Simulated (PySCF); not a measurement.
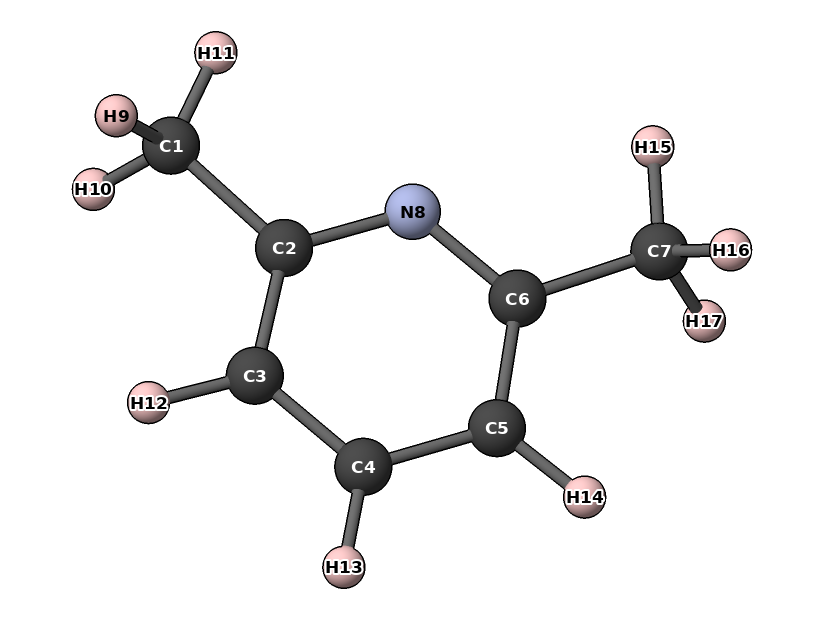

The questions are on IAO charges. The computed structure is the end point of a PBE0-D3(BJ)/def2-SVP optimisation. No frequency run is at hand to confirm it as a minimum. Method: PBE0/pcSseg-1 in chloroform (IEF-PCM) (PySCF 2.14.0).

Q: Which atom carries the highest charge (most positive or least negative)?

A: H9, H10, H11, H12, H13, H14, H15, H16, H17 (0.16 e).

Q: And the lowest?

A: C1, C7 (−0.43 e).

List the IAO charges.

```json
{"atom": "C1", "value (e)": "−0.43"}
{"atom": "C2", "value (e)": "0.15"}
{"atom": "C3", "value (e)": "−0.20"}
{"atom": "C4", "value (e)": "−0.12"}
{"atom": "C5", "value (e)": "−0.20"}
{"atom": "C6", "value (e)": "0.15"}
{"atom": "C7", "value (e)": "−0.43"}
{"atom": "N8", "value (e)": "−0.33"}
{"atom": "H9", "value (e)": "0.16"}
{"atom": "H10", "value (e)": "0.16"}
{"atom": "H11", "value (e)": "0.16"}
{"atom": "H12", "value (e)": "0.16"}
{"atom": "H13", "value (e)": "0.16"}
{"atom": "H14", "value (e)": "0.16"}
{"atom": "H15", "value (e)": "0.16"}
{"atom": "H16", "value (e)": "0.16"}
{"atom": "H17", "value (e)": "0.16"}
```

The PBE0/pcSseg-1 NMR shielding run behind this (17 atoms in its input) took 47 s (wall time) on one thread of AMD EPYC, with a peak memory of 0.96 GiB. The host was shared with other jobs.
